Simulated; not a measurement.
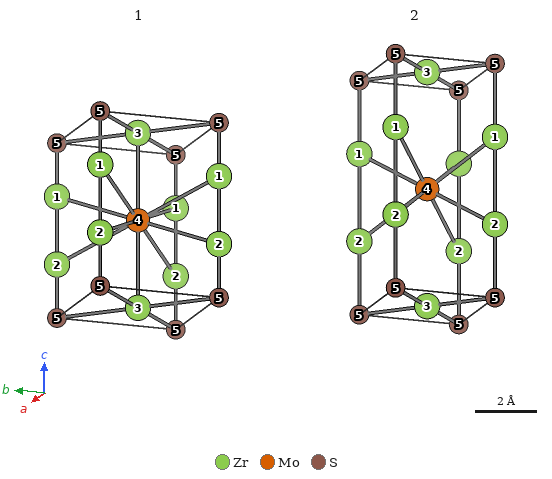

Two geometries of solid Zr$_{3}$MoS (a generated structure, set up in P4/mmm) (coarse preliminary run), drawn at one scale. One is the start of a relaxation, the other its converged end. The picture is a ball-and-stick view of the cell of the calculation, seen from a free direction.

Method: DFT PBE, scalar-relativistic, plane waves, PAW. (plane-wave cutoff 420 eV; k-point mesh 4 × 4 × 4; occupations gaussian; smearing width 0.1 eV; collinear spin; cell and atoms relaxed; force threshold 0.04 eV/Å; at most 70 steps)

Which geometry has the lower energy?

Structure 2 is the relaxed one. The energy falls by 2434 meV per atom in 11 accepted moves (13 points after the start). The largest force component goes from 17 to 0.00066 eV/Å. Pressure: 28.59 GPa at the start and 0.00 GPa at the end. At 2 points the geometry stayed and the basis and grid were re-selected for the new cell (energy shift of 23.0 meV per atom at most each time). The largest moves relative to the cell, 0.059 Å, are those of Zr1 and Zr2. Zr2 goes along +c. Mo and S stay in place. Cell: a = b 4.210 → 3.524 Å (−16.3 %), c 6.051 → 8.098 Å (+33.8 %). Volume −6.2 %. Among the contacts that change: Zr3–Mo4 3.025 → 4.049 Å, Zr1–S5 1.851 → 2.536 Å, Zr1–Zr2 2.349 → 3.025 Å, Zr3–S5 2.977 → 2.492 Å. Among the angles between lasting bonds that change: Mo4–Zr2–Mo4 136.9° → 117.5°, Mo4–Zr2–S5 111.5° → 121.3°, Zr1–Zr2–Mo4 68.5° → 58.7°. The space group stays P4/mmm (No. 123). The program noted that the starting moments weren't kept. Cost: 2.7 min on 1 thread of Arm Neoverse V1 (shared host), peak memory 0.47 GiB.

Limits of the set-up: the k-point mesh may be coarse for a cell with partly filled bands.
